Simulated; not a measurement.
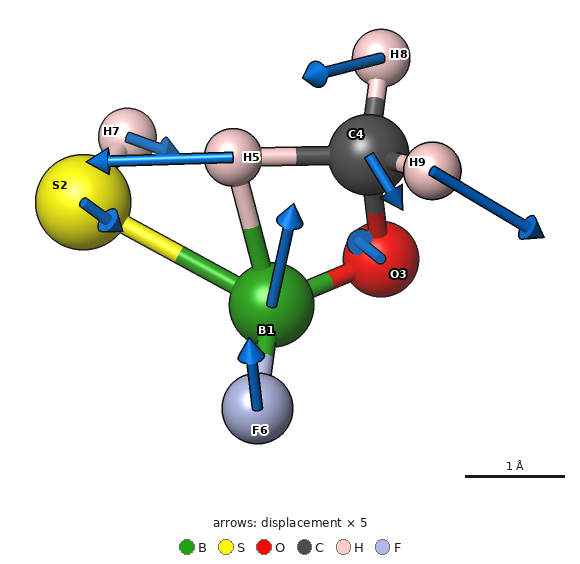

A saddle-point search of CH4BFOS (coarse preliminary run). The starting structure is drawn; blue arrows show the displacements, magnified 5 times. The two geometries are superimposed by the best rigid fit.

The picture is a ball-and-stick view, seen at a tilt.

The reaction that was planned forms S2–H5, B1–C4 and breaks B1–S2, C4–H5 (atoms numbered from 1 in input order).

The calculation used RKS PBE0-D4/def2-SVP.

What happened in the run?

Answer. The largest moves after the best rigid fit, 0.30 Å, are those of H5 and H9. By element the largest moves are H 0.30 Å, B 0.26 Å, F 0.17 Å, O 0.17 Å, C 0.14 Å, S 0.12 Å. Among the contacts that change: C4–H5 1.390 → 1.760 Å, S2–H5 1.802 → 1.523 Å, B1–C4 1.865 → 1.596 Å, B1–H5 1.655 → 1.532 Å. Among the angles between lasting bonds that change: B1–O3–C4 83.5° → 68.9°, S2–B1–O3 120.4° → 115.4°, S2–B1–F6 110.9° → 107.0°. The search converged after 12 steps with a largest force component of 0.0043 eV/Å and a curvature of −4.92 eV/Å² along the mode that it followed. The run took of the order of 2.2 core-minutes on a shared host.
